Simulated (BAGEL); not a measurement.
# CH5ClOSi (SMILES CO[SiH2]Cl) at HF/6-31G(d) (density fitting with qzvpp-jkfit, spherical functions)

Aim: the energy change on altering one bond length of CH5ClOSi at HF/6-31G* (density fitting with qzvpp-jkfit, spherical functions), from 2 runs. 

Program for the calculation: BAGEL 1.2.2.

4 further runs of the same task are left out: 3 that didn't finish, 1 set aside as unsound or not needed.

## Step 1: Starting point

The species is CH5ClOSi (9 atoms), meant as a singlet with charge 0. SMILES: `CO[SiH2]Cl`. The shape is that of a PBE0-D4/def2-TZVP optimisation. This is one conformer, not always the lowest.

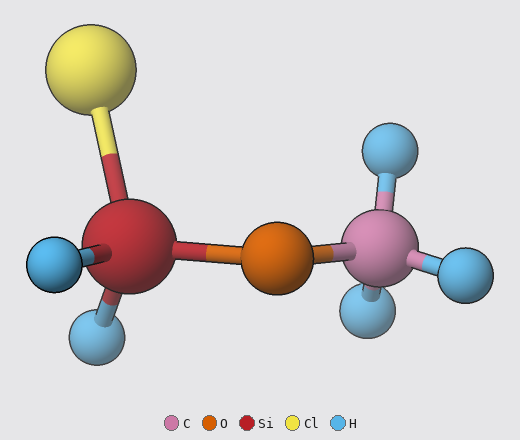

The structure, seen from a chosen angle (carbon pink, oxygen orange, silicon red, chlorine yellow, hydrogen blue).

## Step 2: The energy at HF/6-31G(d) (density fitting with qzvpp-jkfit, spherical functions)

Contents of calc.json:

```json
{ "bagel" : [

{
  "title" : "molecule",
  "basis" : "6-31gs.json",
  "df_basis" : "qzvpp-jkfit",
  "angstrom" : "true",
  "geometry" : [
    { "atom" : "C", "xyz" : [      -0.841000,       0.987400,       0.447000 ] },
    { "atom" : "O", "xyz" : [       0.418200,       0.685500,      -0.117200 ] },
    { "atom" : "Si", "xyz" : [       0.891200,      -0.804900,      -0.562600 ] },
    { "atom" : "Cl", "xyz" : [       0.958100,      -2.072600,       1.056300 ] },
    { "atom" : "H", "xyz" : [      -0.939900,       2.072400,       0.489700 ] },
    { "atom" : "H", "xyz" : [      -0.920800,       0.584000,       1.460600 ] },
    { "atom" : "H", "xyz" : [      -1.659100,       0.583600,      -0.159700 ] },
    { "atom" : "H", "xyz" : [       2.251500,      -0.671700,      -1.115300 ] },
    { "atom" : "H", "xyz" : [      -0.069600,      -1.410100,      -1.515800 ] }
  ]
},

{
  "title" : "hf"
},

{
  "title" : "print",
  "file" : "orbitals.molden",
  "orbitals" : "true"
}

]}
```

The basis set 6-31G* is read from a file made from the Basis Set Exchange's data (not shown).

On the command line:

```console
$ BAGEL_NUM_THREADS=1 BAGEL calc.json > calc.out
```

The program printed:

```text
* using 1 threads per process

  ===============================================================
  ===============================================================

  *** Geometry ***

  { "atom" : "C", "xyz" : [     -1.589260,      1.865916,      0.844708 ] },
  { "atom" : "O", "xyz" : [      0.790283,      1.295407,     -0.221476 ] },
  { "atom" : "Si", "xyz" : [      1.684124,     -1.521041,     -1.063160 ] },
  { "atom" : "Cl", "xyz" : [      1.810547,     -3.916646,      1.996118 ] },
  { "atom" : "H", "xyz" : [     -1.776154,      3.916268,      0.925399 ] },
  { "atom" : "H", "xyz" : [     -1.740060,      1.103600,      2.760134 ] },
  { "atom" : "H", "xyz" : [     -3.135245,      1.102844,     -0.301789 ] },
  { "atom" : "H", "xyz" : [      4.254718,     -1.269329,     -2.107612 ] },
  { "atom" : "H", "xyz" : [     -0.131525,     -2.664703,     -2.864447 ] },

  Number of auxiliary basis functions:      498

  Since a DF basis is specified, we compute 2- and 3-index integrals:
    o Being stored without compression. Storage requirement is 0.022 GB

  Number of basis functions:       74
  Number of electrons      :       50

    * METHOD: MOLECULE                             0.24

  *** RHF ***

  === Nuclear Repulsion ===
   223.0948276538

      * DIIS with orbital gradients will be used.

  === RHF iteration (6-31gs.json) ===
      0       -863.95969890          0.01815794           0.06
      1       -864.06483273          0.01157680           0.06
      2       -864.11487771          0.00153428           0.06
      3       -864.11616690          0.00034434           0.06
      4       -864.11624731          0.00006422           0.06
      5       -864.11625070          0.00001482           0.06
      6       -864.11625094          0.00000526           0.06
      7       -864.11625097          0.00000125           0.06
      8       -864.11625097          0.00000026           0.06
      9       -864.11625097          0.00000009           0.06
     10       -864.11625097          0.00000003           0.06
     11       -864.11625097          0.00000001           0.06
    * SCF iteration converged.

    * Permanent dipole moment:
           (    0.569224,    -0.381059,     0.380437) a.u.

    * METHOD: HF                                   0.84

    * METHOD: PRINT                                0.01

  ===============================================================
```

Run time: 1.3 s. Hardware: 1 thread of Intel Xeon Platinum 8488C (Sapphire Rapids), shared host; peak memory 0.11 GiB.

## Step 3: The distorted shape

Contents of input.json:

```json
{ "bagel" : [

{
  "title" : "molecule",
  "basis" : "6-31gs.json",
  "df_basis" : "qzvpp-jkfit",
  "angstrom" : true,
  "geometry" : [
    { "atom" : "C", "xyz" : [      -0.791550,       0.444902,       0.425650 ] },
    { "atom" : "O", "xyz" : [       0.467650,       0.143002,      -0.138550 ] },
    { "atom" : "Si", "xyz" : [       0.940650,      -1.347398,      -0.583950 ] },
    { "atom" : "Cl", "xyz" : [       1.007550,      -2.615098,       1.034950 ] },
    { "atom" : "H", "xyz" : [      -0.939900,       2.072400,       0.489700 ] },
    { "atom" : "H", "xyz" : [      -0.871350,       0.041502,       1.439250 ] },
    { "atom" : "H", "xyz" : [      -1.609650,       0.041102,      -0.181050 ] },
    { "atom" : "H", "xyz" : [       2.300950,      -1.214198,      -1.136650 ] },
    { "atom" : "H", "xyz" : [      -0.020150,      -1.952598,      -1.537150 ] }
  ]
},

{ "title" : "hf", "charge" : 0 },

{ "title" : "print", "file" : "orbitals.molden", "orbitals" : true }

]}
```

The basis set 6-31G* is read from a file made from the Basis Set Exchange's data (not shown).

On the command line:

```console
$ BAGEL_NUM_THREADS=1 BAGEL input.json > input.out
```

The program printed:

```text
* using 1 threads per process

  ===============================================================
  ===============================================================

  *** Geometry ***

  { "atom" : "C", "xyz" : [     -1.495813,      0.840743,      0.804362 ] },
  { "atom" : "O", "xyz" : [      0.883730,      0.270235,     -0.261822 ] },
  { "atom" : "Si", "xyz" : [      1.777571,     -2.546213,     -1.103506 ] },
  { "atom" : "Cl", "xyz" : [      1.903994,     -4.941819,      1.955772 ] },
  { "atom" : "H", "xyz" : [     -1.776154,      3.916268,      0.925399 ] },
  { "atom" : "H", "xyz" : [     -1.646613,      0.078427,      2.719788 ] },
  { "atom" : "H", "xyz" : [     -3.041798,      0.077672,     -0.342135 ] },
  { "atom" : "H", "xyz" : [      4.348165,     -2.294502,     -2.147957 ] },
  { "atom" : "H", "xyz" : [     -0.038078,     -3.689875,     -2.904793 ] },

  Number of auxiliary basis functions:      498

  Since a DF basis is specified, we compute 2- and 3-index integrals:
    o Being stored without compression. Storage requirement is 0.022 GB

  Number of basis functions:       74
  Number of electrons      :       50

    * METHOD: MOLECULE                             0.25

  *** RHF ***

  === Nuclear Repulsion ===
   221.1687558866

      * DIIS with orbital gradients will be used.

  === RHF iteration (6-31gs.json) ===
      0       -863.86950464          0.01820330           0.06
      1       -863.97412602          0.01191196           0.06
      2       -864.02741856          0.00157910           0.06
      3       -864.02889371          0.00035663           0.06
      4       -864.02899058          0.00008654           0.06
      5       -864.02899682          0.00002103           0.06
      6       -864.02899724          0.00000894           0.06
      7       -864.02899729          0.00000178           0.06
      8       -864.02899730          0.00000040           0.06
      9       -864.02899730          0.00000015           0.06
     10       -864.02899730          0.00000005           0.06
     11       -864.02899730          0.00000001           0.06
     12       -864.02899730          0.00000000           0.06
    * SCF iteration converged.

    * Permanent dipole moment:
           (    0.482191,    -0.057015,     0.417644) a.u.

    * METHOD: HF                                   0.90

    * METHOD: PRINT                                0.01

  ===============================================================
```

Wall time 1.4 s (1 thread of Intel Xeon Platinum 8488C (Sapphire Rapids), shared host); peak memory 0.11 GiB.

## Step 4: Summary of results

Level: HF/6-31G* (density fitting with qzvpp-jkfit, spherical functions).

| quantity | value |
| --- | --- |
| first shape: total energy | -864.11625 Eh |
| first shape: dipole moment | 1.99 D |
| first shape: HOMO energy | -12.12 eV |
| first shape: LUMO energy | 4.06 eV |
| first shape: HOMO–LUMO gap | 16.18 eV |
| distorted shape: total energy | -864.02900 Eh |
| distorted shape: dipole moment | 1.63 D |
| distorted shape: HOMO energy | -11.57 eV |
| distorted shape: LUMO energy | 3.74 eV |
| distorted shape: HOMO–LUMO gap | 15.31 eV |
| energy change with the C1–H5 bond stretched from 1.090 to 1.635 Å | 2.374 eV |

What this shows: With the C1–H5 bond stretched from 1.090 to 1.635 Å the energy rises by 2.37 eV (55 kcal/mol). The first shape isn't relaxed at this level, so the change isn't measured from a minimum.
